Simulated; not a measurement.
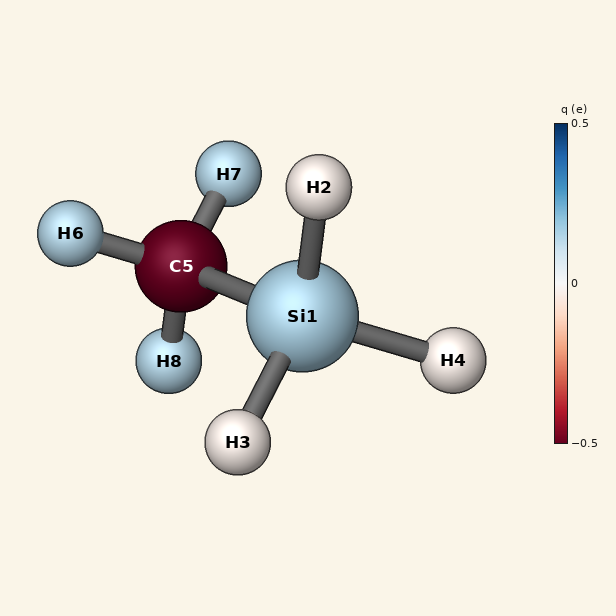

Atoms are coloured by their Mulliken charges. The computed structure is the end point of a PBE0-D4/def2-TZVP optimisation. Level of theory: RKS PBE0-D4/def2-TZVP.

Give the Mulliken charges atom by atom.

```
atom  value (e)
 Si1       0.16
  H2      −0.03
  H3      −0.03
  H4      −0.03
  C5      −0.50
  H6       0.14
  H7       0.14
  H8       0.14
```

Mulliken values depend strongly on the basis set and can even reverse the polarity of a bond.

The PBE0-D4/def2-TZVP vibrational analysis behind this (8 atoms in its input) took 14 s of wall time on 8 threads of Arm Neoverse V1. The host was shared, and the program was a development build.
